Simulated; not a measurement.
# Li2O (111) on Al(111): work function and capacitance, part 6 of 7

How does Li2O (111) on Al(111) act as a gate dielectric or work-function layer?

Plane-wave DFT, PBE-D3(BJ), built-in PAW.

So far. Step 7 (Relaxing in the field, 25 atoms, units 1, field -0.1 …): The dipole is -0.0491 e·Å.

## 8. Film on the metal, relaxed, 34 atoms, units 2 (continued)

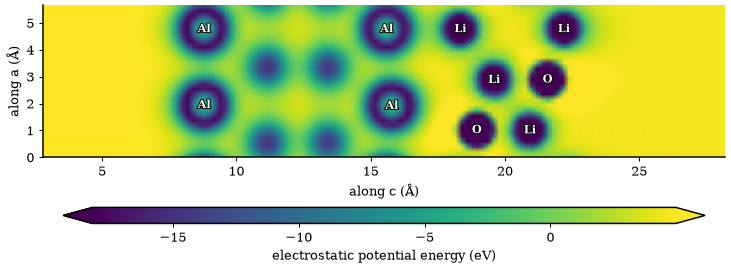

Electrostatic potential energy in the ca plane at fractional y = 0.000, with atoms of Al and Li and O within 0.2 Å of it. With pseudopotentials it is smooth inside the atoms' cores, unlike the true potential. The map starts off the cell's origin, so that atoms lie inside it. The far vacuum is left out of the map.

The relaxation took 7 steps and lowered the energy by 0.95 eV; the largest force on the free atoms ends at 0.0045 eV/Å.

The work function is now 2.81 eV, -1.24 eV from the bare metal.

## 9. Single point, 34 atoms, units 2, field 0.1 V/Å

File input.yaml:

```yaml
crystal:
  lattice:
    - [5.6583213037, 7.0e-10, 0.0]
    - [-2.8291606525, 4.9002499914, 0.0]
    - [0.0, 0.0, 31.1760343639]
  atoms:
    - { symbol: Al, position: [0.0, 0.0, 0.2886832846] }
    - { symbol: Al, position: [0.0, 0.5, 0.2886832846] }
    - { symbol: Al, position: [0.5, 0.0, 0.2886832846] }
    - { symbol: Al, position: [0.5, 0.5, 0.2886832846] }
    - { symbol: Al, position: [0.3333333333, 0.1666666667, 0.3644187776] }
    - { symbol: Al, position: [0.3333333333, 0.6666666667, 0.3644187776] }
    - { symbol: Al, position: [0.8333333333, 0.1666666667, 0.3644187776] }
    - { symbol: Al, position: [0.8333333333, 0.6666666667, 0.3644187776] }
    - { symbol: Al, position: [0.1666666667, 0.3333333333, 0.4374984165] }
    - { symbol: Al, position: [0.1628852473, 0.8318855339, 0.4368553874] }
    - { symbol: Al, position: [0.6690002865, 0.3371147527, 0.4368553874] }
    - { symbol: Al, position: [0.6681144661, 0.8309997135, 0.4368553874] }
    - { symbol: Al, position: [-0.0051015781, 0.00023038, 0.5128165748] }
    - { symbol: Al, position: [0.0053319582, 0.5051015781, 0.5128165748] }
    - { symbol: Al, position: [0.5, 0.0, 0.5067103048] }
    - { symbol: Al, position: [0.49976962, 0.4946680418, 0.5128165748] }
    - { symbol: Li, position: [0.1666666667, 0.3333333333, 0.5937012941] }
    - { symbol: Li, position: [0.5, 0.0, 0.594559777] }
    - { symbol: Li, position: [0.8333333333, 0.6666666667, 0.593639451] }
    - { symbol: O, position: [0.1653905567, 0.6655556477, 0.6144591755] }
    - { symbol: O, position: [0.500165091, 0.3346094433, 0.6144591755] }
    - { symbol: O, position: [0.8344443523, -0.000165091, 0.6144591755] }
    - { symbol: Li, position: [0.1654791544, -0.0001073219, 0.6349949518] }
    - { symbol: Li, position: [0.5001073219, 0.6655864764, 0.6349949518] }
    - { symbol: Li, position: [0.8344135236, 0.3345208456, 0.6349949518] }
    - { symbol: Li, position: [0.1664652549, 0.6664884225, 0.6776415028] }
    - { symbol: Li, position: [0.5000231675, 0.3335347451, 0.6776415028] }
    - { symbol: Li, position: [0.8335115775, -2.31675e-05, 0.6776415028] }
    - { symbol: O, position: [0.1668525791, 2.35616e-05, 0.6989630202] }
    - { symbol: O, position: [0.4999764384, 0.6668290175, 0.6989630202] }
    - { symbol: O, position: [0.8331709825, 0.3331474209, 0.6989630202] }
    - { symbol: Li, position: [0.1666666667, 0.3333333333, 0.7182756738] }
    - { symbol: Li, position: [0.5, 0.0, 0.7182591891] }
    - { symbol: Li, position: [0.8333333333, 0.6666666667, 0.7182761447] }
kpoints:
  mp_grid: { grid: [6, 6, 1] }
hamiltonian:
  xc: pbe
  dispersion: d3bj
scf:
  occupations: { method: fermi_dirac, width: 0.1 }
  convergence: { dr2_threshold: 1.0e-10 }
efield:
  axis: 3
  dipole_correction: true
  ramp_position: 0.97
  ramp_width: 0.06
  amplitude: 0.1
output:
  write_potential: true
  write_density: true
  volumetric_format: npy
```

Started as:

```console
> dft run input.yaml --threads 4 --pin off --max-ram 8192MiB --backend cpu --events-out ev --progress --plain --runs-dir out
```

Numbers of over 12 decimals in the logs are rounded to 6 here.

Log:

```text
[...]
Crystal: 34 atoms, lattice volume = 864.424 Å³
Basis set: ecut = 420 eV, 16965 PW (Γ)
Bands: 94, of which v1, the nominal top of the filled ones, is band 60 counted from 1 (59 counted from 0)
Symmetry: 3 space group operations
[...]
k-points: 8 of 36 (time reversal used)
[...]
k-point 0: bands = [... 56 lower, -0.1492, 0.1462, 0.1462, 0.9634, 1.1418, 1.2724, 1.2836, 1.2836, ... 30 higher]
  k-point 1: bands = [... 56 lower, 0.0892, 0.1234, 0.1791, 0.5691, 0.6977, 1.1049, 1.1585, 1.8052, ... 30 higher]
  k-point 2: bands = [... 56 lower, 0.3895, 0.4388, 0.9616, 1.5016, 1.5779, 1.5901, 2.0056, 2.1271, ... 30 higher]
  k-point 7: bands = [... 56 lower, 0.0557, 0.6391, 0.6482, 1.7328, 2.4656, 2.5170, 2.5910, 3.2043, ... 30 higher]
[key lines of the parts left out:]
SCF converged after 23 iterations
Free energy (F): -14482.853758 eV
Fermi energy:    1.320433 eV
Dipole field:    D = 0.085280 V/Å  (p = 0.407392 e·Å, saw-weighted, corrected)
```

It took 1.7 min on 4 threads of Arm Neoverse N1, shared host; peak memory 2.1 GiB.

The dipole is 0.407 e·Å.

## 10. Atoms held, 34 atoms, units 2, field -0.1 V/Å

Edit input.yaml of step 9 so:

```diff
@@ -53,3 +53,3 @@
   ramp_width: 0.06
-  amplitude: 0.1
+  amplitude: -0.1
 output:
```

Log:

```text
[...]
Crystal: 34 atoms, lattice volume = 864.424 Å³
Basis set: ecut = 420 eV, 16965 PW (Γ)
Bands: 94, of which v1, the nominal top of the filled ones, is band 60 counted from 1 (59 counted from 0)
Symmetry: 3 space group operations
[...]
k-points: 8 of 36 (time reversal used)
[...]
k-point 0: bands = [... 56 lower, -0.1544, 0.0871, 0.0871, 1.0805, 1.2627, 1.3926, 1.4028, 1.4028, ... 30 higher]
  k-point 1: bands = [... 56 lower, 0.0614, 0.2406, 0.2934, 0.6880, 0.8149, 1.2250, 1.2784, 1.9267, ... 30 higher]
  k-point 2: bands = [... 56 lower, 0.5036, 0.5531, 1.0809, 1.6255, 1.6993, 1.7099, 2.1260, 2.2485, ... 30 higher]
  k-point 7: bands = [... 56 lower, 0.1270, 0.7558, 0.7693, 1.8523, 2.5921, 2.6439, 2.7191, 3.3241, ... 30 higher]
[key lines of the parts left out:]
SCF converged after 23 iterations
Free energy (F): -14482.817768 eV
Fermi energy:    1.440984 eV
Dipole field:    D = -0.009934 V/Å  (p = -0.047457 e·Å, saw-weighted, corrected)
```

Elapsed: 1.8 min, on 4 threads; peak memory 2.1 GiB; 6.7 min of CPU time.

The dipole is -0.0475 e·Å.

## 11. Field on, atoms free, 34 atoms, units 2, field 0.1 V/Å

The same pair of relaxations in the field for this thickness.

Edit input.yaml of step 10 so:

```diff
@@ -53,3 +53,7 @@
   ramp_width: 0.06
-  amplitude: -0.1
+  amplitude: 0.1
+relax:
+  f_tol: 0.001
+  max_steps: 60
+  constraints: [{ sites: [0, 1, 2, 3, 4, 5, 6, 7] }]
 output:
```

Log:

```text
[...]
Crystal: 34 atoms, lattice volume = 864.424 Å³
Basis set: ecut = 420 eV, 16965 PW (Γ), exchange–correlation on 80×80×432 points (8 copies of the dense FFT grid, shifted against one another)
Bands: 94, of which v1, the nominal top of the filled ones, is band 60 counted from 1 (59 counted from 0)
Symmetry: 3 space group operations
[...]
- { symbol: Li, position: [0.833453, -1.698371338474544e-5, 0.677457] }
    - { symbol: O, position: [0.166829, 2.4043290710318414e-5, 0.698636] }
    - { symbol: O, position: [0.499976, 0.666805, 0.698636] }
    - { symbol: O, position: [0.833195, 0.333171, 0.698636] }
    - { symbol: Li, position: [0.166667, 0.333333, 0.718168] }
    - { symbol: Li, position: [0.500000, 8.155969421126743e-17, 0.718170] }
    - { symbol: Li, position: [0.833333, 0.666667, 0.718167] }
[key lines of the parts left out:]
SCF converged after 7 iterations
Free energy (F): -14482.854306 eV
Fermi energy:    1.358581 eV
Dipole field:    D = 0.088859 V/Å  (p = 0.424487 e·Å, saw-weighted, corrected)
```

Elapsed: 3.4 min, on 4 threads; peak memory 2 GiB; 13 min of CPU time.

Step by step:

```csv
step,energy less that of the first step (eV),largest force component (eV/Å)
1,0.0000,0.0547
2,-0.0007,0.0214
3,-0.0009,0.0050
4,-0.0009,0.0021
5,-0.0009,0.0003
```

Forces are held to the 3 operations that the run works with; a distortion that breaks them can't arise in this run.

The atoms that moved most (Å):

| atom | dx | dy | dz | length |
| --- | --- | --- | --- | --- |
| O29 | 0.000 | 0.000 | -0.010 | 0.010 |
| O31 | 0.000 | 0.000 | -0.010 | 0.010 |
| O30 | 0.000 | 0.000 | -0.010 | 0.010 |
| O22 | 0.001 | 0.000 | -0.010 | 0.010 |
| O21 | 0.000 | 0.001 | -0.010 | 0.010 |
| O20 | 0.000 | -0.001 | -0.010 | 0.010 |
| Li18 | 0.000 | 0.000 | -0.007 | 0.007 |
| Li24 | 0.000 | 0.000 | -0.006 | 0.006 |

The relaxed structure:

```xyz
34
Lattice="5.6583 0.0000 0.0000 -2.8292 4.9002 0.0000 0.0000 0.0000 31.1760" Properties=species:S:1:pos:R:3
Al    0.0000    0.0000    9.0000
Al   -1.4146    2.4501    9.0000
Al    2.8292    0.0000    9.0000
Al    1.4146    2.4501    9.0000
Al    1.4146    0.8167   11.3611
Al    0.0000    3.2668   11.3611
Al    4.2437    0.8167   11.3611
Al    2.8292    3.2668   11.3611
Al    0.0000    1.6334   13.6410
Al   -1.4325    4.0762   13.6201
Al    2.8317    1.6526   13.6201
Al    1.4299    4.0717   13.6201
Al   -0.0317    0.0011   15.9912
Al   -1.3978    2.4771   15.9912
Al    2.8292    0.0000   15.7949
Al    1.4295    2.4221   15.9912
Li    0.0000    1.6334   18.5059
Li    2.8292    0.0000   18.5291
Li    2.8292    3.2668   18.5037
O    -0.9475    3.2607   19.1466
O     1.8830    1.6404   19.1466
O     4.7228   -0.0008   19.1466
Li    0.9369   -0.0006   19.7907
Li    0.9466    3.2618   19.7907
Li    3.7748    1.6390   19.7907
Li   -0.9435    3.2662   21.1204
Li    1.8858    1.6341   21.1204
Li    4.7160   -0.0001   21.1204
O     0.9439    0.0001   21.7807
O     0.9425    3.2675   21.7807
O     3.7719    1.6326   21.7807
Li    0.0000    1.6334   22.3896
Li    2.8292    0.0000   22.3897
Li    2.8292    3.2668   22.3896
```

The relaxation took 5 steps and lowered the energy by 8.9e-4 eV; the largest force on the free atoms ends at 2.8e-4 eV/Å.

The dipole is 0.424 e·Å.

## 12. Field on, atoms free, 34 atoms, units 2, field -0.1 V/Å

The opposite sign, again from the field-free geometry; the difference of the two cancels what relaxes without a field.

Edit input.yaml of step 11 so:

```diff
@@ -53,3 +53,3 @@
   ramp_width: 0.06
-  amplitude: 0.1
+  amplitude: -0.1
 relax:
```

Log:

```text
[...]
Crystal: 34 atoms, lattice volume = 864.424 Å³
Basis set: ecut = 420 eV, 16965 PW (Γ), exchange–correlation on 80×80×432 points (8 copies of the dense FFT grid, shifted against one another)
Bands: 94, of which v1, the nominal top of the filled ones, is band 60 counted from 1 (59 counted from 0)
Symmetry: 3 space group operations
[...]
- { symbol: Li, position: [0.833434, -1.918117871862947e-5, 0.677937] }
    - { symbol: O, position: [0.166808, 2.269804776443831e-5, 0.699381] }
    - { symbol: O, position: [0.499977, 0.666785, 0.699381] }
    - { symbol: O, position: [0.833215, 0.333192, 0.699381] }
    - { symbol: Li, position: [0.166667, 0.333333, 0.718483] }
    - { symbol: Li, position: [0.500000, 8.170653200488539e-17, 0.718482] }
    - { symbol: Li, position: [0.833333, 0.666667, 0.718482] }
[key lines of the parts left out:]
SCF converged after 7 iterations
Free energy (F): -14482.818237 eV
Fermi energy:    1.403161 eV
Dipole field:    D = -0.013370 V/Å  (p = -0.063868 e·Å, saw-weighted, corrected)
```

Elapsed: 3.1 min, on 4 threads; peak memory 2 GiB.

Relaxation path:

| step | energy less that of the first step (eV) | largest force component (eV/Å) |
| --- | --- | --- |
| 1 | 0.0000 | 0.0493 |
| 2 | -0.0007 | 0.0203 |
| 3 | -0.0008 | 0.0024 |
| 4 | -0.0008 | 0.0009 |

The run keeps the 3 symmetry operations that it works with, so distortions that break them were not tested.

The atoms that moved most (Å):

```
atom     dx     dy     dz  length
 O29  0.000  0.000  0.013   0.013
 O31  0.000  0.000  0.013   0.013
 O30  0.000  0.000  0.013   0.013
 O22  0.000  0.000  0.013   0.013
 O21  0.000  0.000  0.013   0.013
 O20  0.000  0.000  0.013   0.013
Li26  0.000  0.000  0.009   0.009
Li28  0.000  0.000  0.009   0.009
```

The relaxation took 4 steps and lowered the energy by 8.3e-4 eV; the largest force on the free atoms ends at 8.6e-4 eV/Å.

The dipole is -0.0639 e·Å.

## 13. Film on the metal, relaxed, 43 atoms, units 3

System of this step: 3 units of Li2O (111) on Al(111). The cell holds 43 atoms: 16 Al, 18 Li and 9 O. Cell: a = 5.658 Å, b = 5.658 Å, c = 33.843 Å, α = 90.0°, β = 90.0°, γ = 120.0°. Regions: metal, 16 atoms (16 Al); film, 27 atoms (18 Li and 9 O). Vacuum lies along c.

The next thickness, treated alike, to see whether the work function has settled and what the added layers screen.

File input.yaml:

```yaml
crystal:
  lattice:
    - [5.6583213099, 0.0, 0.0]
    - [-2.8291606562, 4.9002499864, 0.0]
    - [0.0, 0.0, 33.8433926076]
  atoms:
    - { symbol: Al, position: [0.0, 0.0, 0.2659307861] }
    - { symbol: Al, position: [0.0, 0.5, 0.2659307861] }
    - { symbol: Al, position: [0.5, 0.0, 0.2659307861] }
    - { symbol: Al, position: [0.5, 0.5, 0.2659307861] }
    - { symbol: Al, position: [0.33333333, 0.16666667, 0.3356972058] }
    - { symbol: Al, position: [0.33333333, 0.66666667, 0.3356972058] }
    - { symbol: Al, position: [0.83333333, 0.16666667, 0.3356972058] }
    - { symbol: Al, position: [0.83333333, 0.66666667, 0.3356972058] }
    - { symbol: Al, position: [0.16666667, 0.33333333, 0.4054636255] }
    - { symbol: Al, position: [0.16666667, 0.83333333, 0.4054636255] }
    - { symbol: Al, position: [0.66666667, 0.33333333, 0.4054636255] }
    - { symbol: Al, position: [0.66666667, 0.83333333, 0.4054636255] }
    - { symbol: Al, position: [0.0, 0.0, 0.4752300452] }
    - { symbol: Al, position: [0.0, 0.5, 0.4752300452] }
    - { symbol: Al, position: [0.5, 0.0, 0.4752300452] }
    - { symbol: Al, position: [0.5, 0.5, 0.4752300452] }
    - { symbol: Li, position: [0.1666666667, 0.3333333333, 0.5370323599] }
    - { symbol: Li, position: [0.4999999967, 3.3e-09, 0.5370323599] }
    - { symbol: Li, position: [0.8333333367, 0.6666666633, 0.5370323599] }
    - { symbol: O, position: [0.1666666667, 0.6666666733, 0.5567360453] }
    - { symbol: O, position: [0.4999999967, 0.3333333433, 0.5567360453] }
    - { symbol: O, position: [0.8333333367, 3.3e-09, 0.5567360453] }
    - { symbol: Li, position: [0.1666666667, 3.3e-09, 0.5764397307] }
    - { symbol: Li, position: [0.4999999967, 0.6666666733, 0.5764397307] }
    - { symbol: Li, position: [0.8333333367, 0.3333333333, 0.5764397307] }
    - { symbol: Li, position: [0.1666666667, 0.6666666733, 0.6158471015] }
    - { symbol: Li, position: [0.4999999967, 0.3333333433, 0.6158471015] }
    - { symbol: Li, position: [0.8333333367, 3.3e-09, 0.6158471015] }
    - { symbol: O, position: [0.1666666667, 3.3e-09, 0.6355507869] }
    - { symbol: O, position: [0.4999999967, 0.6666666733, 0.6355507869] }
    - { symbol: O, position: [0.8333333367, 0.3333333333, 0.6355507869] }
    - { symbol: Li, position: [0.1666666667, 0.3333333333, 0.6552544723] }
    - { symbol: Li, position: [0.4999999967, 3.3e-09, 0.6552544723] }
    - { symbol: Li, position: [0.8333333367, 0.6666666633, 0.6552544723] }
    - { symbol: Li, position: [0.1666666667, 3.3e-09, 0.6946618431] }
    - { symbol: Li, position: [0.4999999967, 0.6666666733, 0.6946618431] }
    - { symbol: Li, position: [0.8333333367, 0.3333333333, 0.6946618431] }
    - { symbol: O, position: [0.1666666667, 0.3333333333, 0.7143655285] }
    - { symbol: O, position: [0.4999999967, 3.3e-09, 0.7143655285] }
    - { symbol: O, position: [0.8333333367, 0.6666666633, 0.7143655285] }
    - { symbol: Li, position: [0.1666666667, 0.6666666733, 0.7340692139] }
    - { symbol: Li, position: [0.4999999967, 0.3333333433, 0.7340692139] }
    - { symbol: Li, position: [0.8333333367, 3.3e-09, 0.7340692139] }
kpoints:
  mp_grid: { grid: [6, 6, 1] }
hamiltonian:
  xc: pbe
  dispersion: d3bj
scf:
  occupations: { method: fermi_dirac, width: 0.1 }
  convergence: { dr2_threshold: 1.0e-09 }
efield:
  axis: 3
  dipole_correction: true
  ramp_position: 0.97
  ramp_width: 0.06
relax:
  f_tol: 0.005
  max_steps: 90
  constraints: [{ sites: [0, 1, 2, 3, 4, 5, 6, 7] }]
output:
  write_potential: true
  write_density: true
  volumetric_format: npy
```

Log:

```text
[...]
Crystal: 43 atoms, lattice volume = 938.382 Å³
Basis set: ecut = 420 eV, 18329 PW (Γ), exchange–correlation on 80×80×480 points (8 copies of the dense FFT grid, shifted against one another)
Bands: 121, of which v1, the nominal top of the filled ones, is band 78 counted from 1 (77 counted from 0)
Symmetry: 3 space group operations
[...]
- { symbol: Li, position: [0.833263, 0.333252, 0.700432] }
    - { symbol: O, position: [0.166667, 0.333333, 0.720194] }
    - { symbol: O, position: [0.5, 2.3653118373086135e-17, 0.720210] }
    - { symbol: O, position: [0.833333, 0.666667, 0.720191] }
    - { symbol: Li, position: [0.166638, 0.666642, 0.737955] }
    - { symbol: Li, position: [0.500004, 0.333362, 0.737955] }
    - { symbol: Li, position: [0.833358, -3.6064036974641466e-6, 0.737955] }
[key lines of the parts left out:]
SCF converged after 9 iterations
Free energy (F): -17424.789301 eV
Fermi energy:    1.618232 eV
Dipole field:    D = 0.035418 V/Å  (p = 0.183669 e·Å, saw-weighted, corrected)
Work function:   Φ+ = 2.7886 eV   Φ− = 3.9872 eV
```

It took 7.5 min on 4 threads; peak memory 2.6 GiB; 28 min of CPU time.

Relaxation path:

| step | energy less that of the first step (eV) | largest force component (eV/Å) |
| --- | --- | --- |
| 1 | 0.0000 | 3.0685 |
| 2 | -0.6590 | 1.5582 |
| 3 | -0.9367 | 0.2645 |
| 4 | -0.9638 | 0.0985 |
| 5 | -0.9747 | 0.0397 |
| 6 | -0.9757 | 0.0078 |
| 7 | -0.9762 | 0.0082 |
| 8 | -0.9762 | 0.0040 |

Forces are held to the 3 operations that the run works with; a distortion that breaks them can't arise in this run.

The atoms that moved most (Å):

```csv
atom,dx,dy,dz,length
Li18,0.000,0.000,0.354,0.354
Li17,0.000,0.000,0.327,0.327
Li19,0.000,0.000,0.325,0.325
O20,-0.004,-0.006,0.304,0.304
O22,0.007,-0.001,0.304,0.304
O21,-0.003,0.007,0.304,0.304
Al15,0.000,0.000,-0.289,0.289
Li24,0.004,-0.006,0.276,0.276
```

Running mean over 2.361 and then 2.667 Å of the planar mean; the ramp of the sawtooth is left out. Electron's electrostatic potential energy less the Fermi level against z:

```
z (Å)  electron's electrostatic potential energy less the Fermi level (eV)
  5.0                                                                 3.95
  7.5                                                                0.413
 10.0                                                                -4.63
 12.5                                                                -4.95
 15.0                                                                -4.74
 17.5                                                                -2.02
 20.0                                                                -2.97
 22.5                                                                -3.04
 25.0                                                                -1.47
 27.5                                                                 2.63
 30.0                                                                 2.79
```

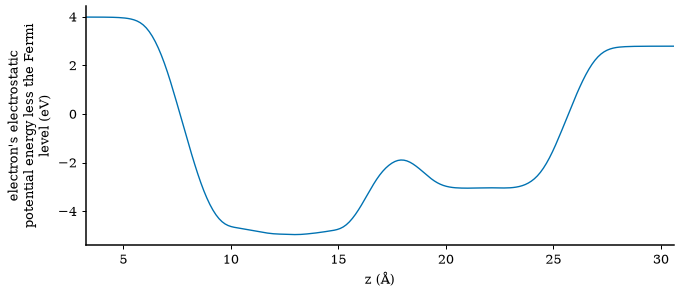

Electron's electrostatic potential energy less the Fermi level, plotted against z.

The relaxation took 8 steps and lowered the energy by 0.98 eV; the largest force on the free atoms ends at 0.0040 eV/Å.

By hand: a sheet of dipoles makes a step −p/(ε₀A) in the electron's potential. With e/ε₀ = 180.95 V·Å, p = 0.1837 e·Å and A = 27.73 Å², that is −180.95 × (0.1837) / 27.73 = -1.199 eV, and the two vacuum levels of the run differ by -1.199 eV.

The work function is now 2.79 eV, -1.27 eV from the bare metal.

[end of part 6 of 7]

[Logs are printed without paths, hosts, clocks, repeated set-up lines and the standing remarks that a program may print on its own settings, such as how far it seeks lower states.]

[Hosts, paths, dates, database ids (printed as entryN), source tags and the programs' standing remarks are cut or masked in the printed files.]

[Maps of the electrostatic potential energy from the program leave out the sawtooth potential of an applied field or a dipole correction, so their vacuum need not be flat; planar profiles and work functions include it.]
